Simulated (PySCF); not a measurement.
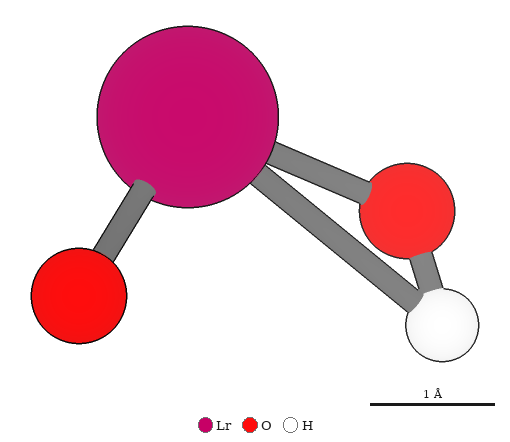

A ball-and-stick model of a molecule.

Charge 0, singlet.

**Give the formula.**

HLrO2, 4 atoms: 1 hydrogen, 1 lawrencium and 2 oxygen.

**What is the point group of this geometry?**

Cs.

The parts below concern this one geometry. Atoms keep their numbers from picture to picture. The geometry was computed by an optimisation with PBE/RSC97/def2-SVP with core potentials.

## Vibrations

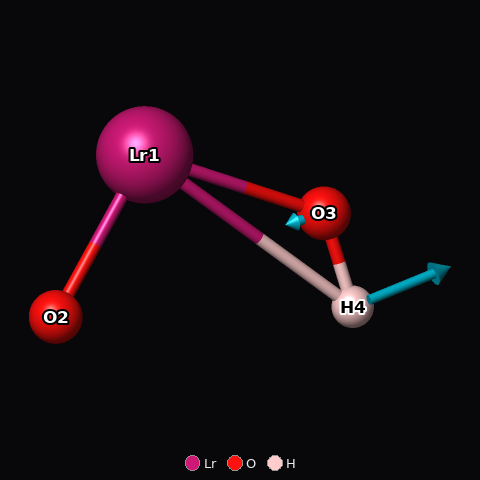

The arrows show one normal mode. Harmonic vibrations computed with RKS-based PBE, Lr Stuttgart RSC 1997 with ECP60, O def2-SVP, H def2-SVP; scalar-relativistic core potentials; density fitting (PySCF 2.14.0) at a stationary point of the same level.

**At what wavenumber does it lie?**

499 cm⁻¹, symmetry a' in Cs, infrared intensity 145 km/mol; it is mode 3 of 6 counted from the lowest.

## Dipole moment

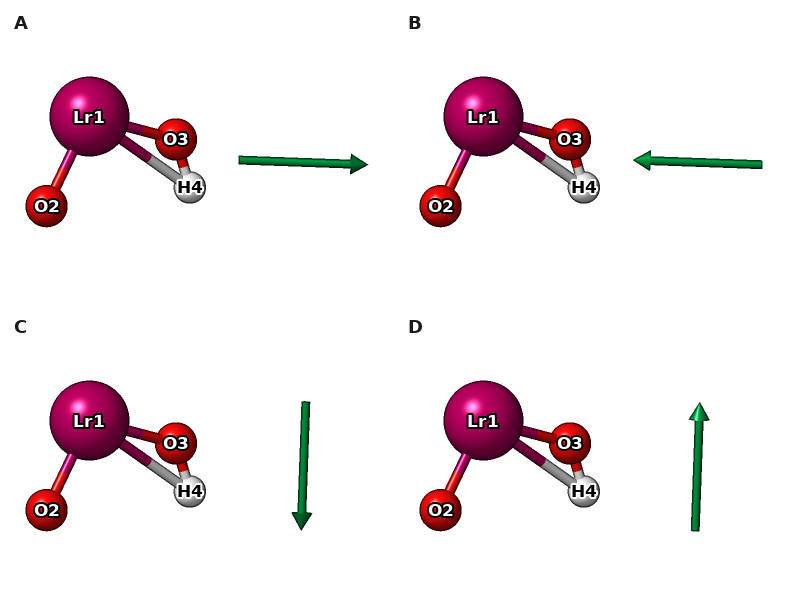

The same molecule four times, each with an arrow. Method: RKS-based PBE, Lr Stuttgart RSC 1997 with ECP60, O def2-SVP, H def2-SVP; scalar-relativistic core potentials; density fitting (PySCF 2.14.0).

**Which arrow points along the dipole moment, from the negative to the positive end?**

D. The dipole moment is 5.28 D; it points from the side of O2 to the side of Lr1 (the outermost atoms at the two ends).

## Charges

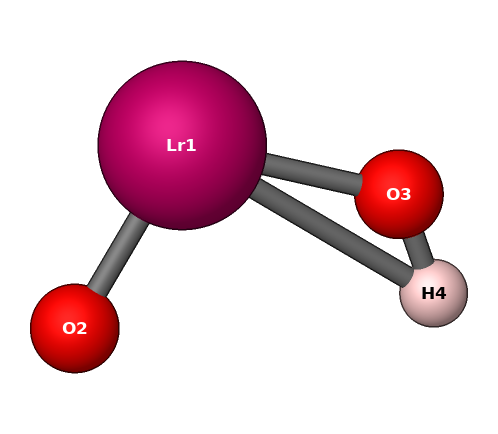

The questions are on Mulliken charges. Properties computed with RKS-based PBE, Lr Stuttgart RSC 1997 with ECP60, O def2-SVP, H def2-SVP; scalar-relativistic core potentials; density fitting (PySCF 2.14.0).

Give the Mulliken charges atom by atom.

```csv
atom,value (e)
Lr1,0.56
O2,−0.39
O3,−0.39
H4,0.22
```

Mulliken values depend strongly on the basis set and can even reverse the polarity of a bond. The search tried a few shapes and spins; others may lie lower.

Cost: the PySCF run behind this (4 atoms in its input) needed 88 s (wall time) on 4 threads (processor not recorded).
